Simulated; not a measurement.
Consider ReSe2 (1T sheet).

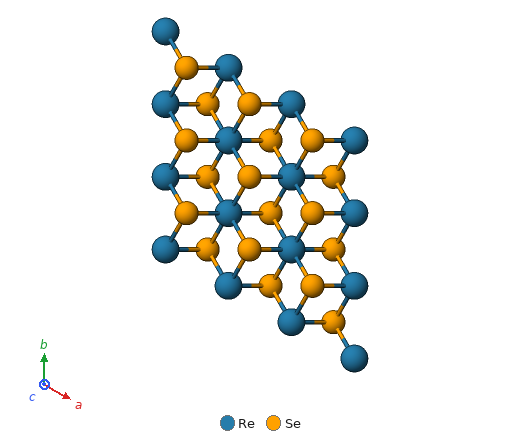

The structure (rhenium blue, selenium orange). 3×3×1 cells are drawn. Some periodic images of atoms are drawn too.

The cell holds 3 atoms: 1 Re and 2 Se. Cell: a = 3.207 Å, b = 3.207 Å, c = 29.947 Å, α = 90.0°, β = 90.0°, γ = 120.0°. Vacuum lies along c.

```xyz
3
Lattice="0.0000 2.2675 2.2675 2.2675 -2.2675 0.0000 17.2899 17.2899 -17.2899" Properties=species:S:1:pos:R:3
Re    5.5060    5.5060   -5.5060
Se    8.0338    5.7663   -5.7663
Se    5.2458    5.2458   -2.9783
```

The structure was relaxed with PBE. The structure was generated from a model, not taken from a measurement. The runs that relaxed it are not among those shown. The program's search for lower electronic states was switched off, so nothing shows that the state found is the lowest. Spin-orbit coupling is left out unless a run names it. PAW set soft_2, made with PBE.

A constrained-RPA run (non-magnetic PBE; Re t2g + anion p, bands v8 to c1, 6×6×1 mesh, medium accuracy) builds 9 functions on bands 8.7 eV wide, with 15.0 electrons in the window. The bare on-site interaction is 12.9 eV and the bare J 0.52 eV.

What U and J survive the screening?

On the Re t2g shell, U = 3.53 eV (27 % of the bare value), U′ = 2.74 eV, J = 0.37 eV.

The parent state is non-magnetic and the interaction static (zero frequency); U depends on the window and the orbitals, so it belongs to this model alone. Spin-orbit coupling, which is strong for atoms this heavy, is left out. A window that holds the anion p bands defines a model with explicit ligands; its U belongs to that model and is not the U of DFT+U.

The run (SCF and constrained RPA, PBE, ReSe2, 3 atoms, k-mesh 12×12×1, cutoff 420 eV, screening k-mesh 6×6×1) took 7.7 min on 4 threads of Arm Neoverse V1, shared host.

[Paths, hosts, dates, memory and timing lines, banners, echoed tables and standing remarks are left out of the program output.]

[Logs are printed without paths, hosts, clocks, repeated set-up lines and the standing remarks that a program may print on its own settings, such as how far it seeks lower states.]

[Runs of the session that timed out or met a known fault of the program may be left out.]

[Hosts, paths, dates, database ids (printed as entryN), source tags and the programs' standing remarks are cut or masked in the printed files.]
